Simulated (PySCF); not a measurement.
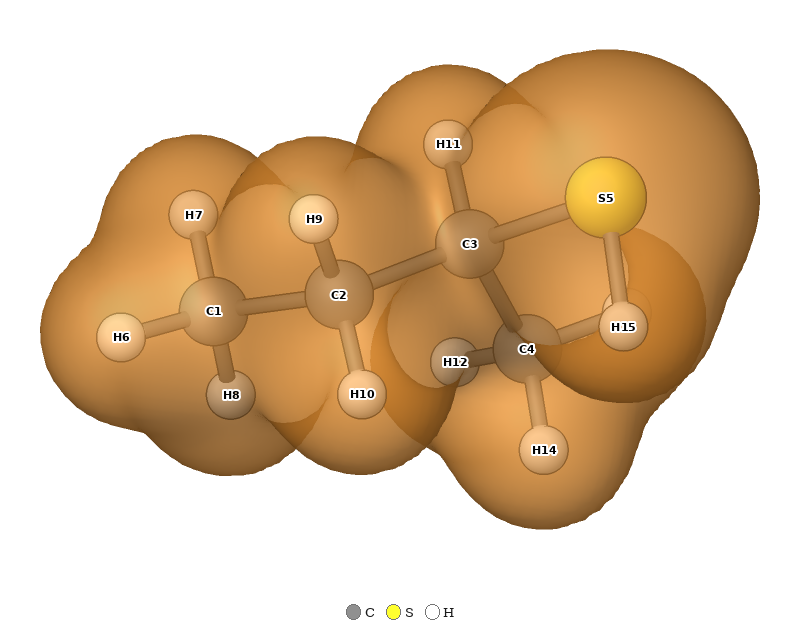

The picture shows: C₄H₁₀S. Isosurface of the total electron density at 0.1 e/Å³ (orange), seen from one side.

Geometry: GFN2-xTB.

Computed with PySCF 2.14.0, CAM-B3LYP/def2-SVPD, SCF density, gas phase.

```xyz
15

C    -1.6933   -0.6323    0.3332
C    -0.8132    0.5542   -0.0449
C     0.5207    0.1283   -0.6502
C     1.4325   -0.5962    0.3254
S     1.3841    1.6002   -1.3376
H    -2.6668   -0.2795    0.6648
H    -1.8392   -1.2881   -0.5224
H    -1.2493   -1.2091    1.1403
H    -1.3419    1.1749   -0.7721
H    -0.6256    1.1672    0.8409
H     0.3467   -0.4927   -1.5330
H     1.0086   -1.5607    0.5947
H     2.4088   -0.7648   -0.1237
H     1.5650   -0.0072    1.2317
H     1.5585    2.2137   -0.1689
```

> Which contacts does the surface bridge?

At this value the surface is in one piece. It bridges the sampled C–C (1.52 Å), C–S (1.84 Å), C–H (1.09 Å) and S–H (1.33 Å) contacts, where the density stays above the isovalue. On the grid the lowest density along these lines, outside the cores, is 1.7 e/Å³ (C–C, 1.52 Å), 1.2 e/Å³ (C–S, 1.84 Å), 1.9 e/Å³ (C–H, 1.09 Å) and 1.5 e/Å³ (S–H, 1.33 Å).

Time and hardware: the TDDFT CAM-B3LYP/def2-SVPD run behind this (15 atoms in its input) needed 26 s of wall time on one thread of Arm Neoverse V2, with a peak memory of 0.81 GiB. The host was shared, so the time is rough.
